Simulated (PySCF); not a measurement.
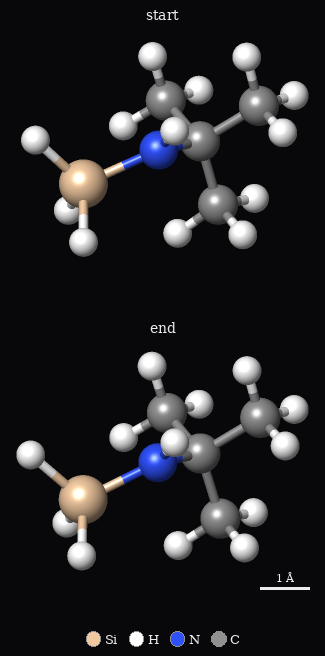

The structure of C4H13NSi before (top) and after (bottom) a relaxation, at one scale.

The picture is a ball-and-stick view, seen from a free direction.

The start comes from GFN2-xTB. Its atoms were then displaced at random by about 0.03 Å.

These are results of PySCF, PBE0-D3(BJ)/def2-SVP geometry optimisation, gas phase, not measurements. 

What changed between the two?

Answer. The atom that moves furthest after the best rigid fit is an H atom (0.11 Å). Largest moves by element: H 0.11 Å, Si 0.10 Å, C 0.06 Å, N 0.04 Å. Some distances before and after: H–Si 1.364 → 1.492 Å, C–H 1.156 → 1.102 Å, C–C 1.479 → 1.533 Å, C–N 1.414 → 1.467 Å. Among the angles between lasting bonds that change: C–C–H 103.0° → 110.3°, H–Si–H 115.4° → 108.2°, H–C–H 102.2° → 108.5°. Over 6 geometry steps the energy falls by 58.9 kJ/mol.

The PBE0-D3(BJ)/def2-SVP geometry optimisation behind this (19 atoms in its input) needed 69 s of wall time on one thread of Arm Neoverse V1, with a peak memory of 0.62 GiB. The host was shared, so the time is rough.
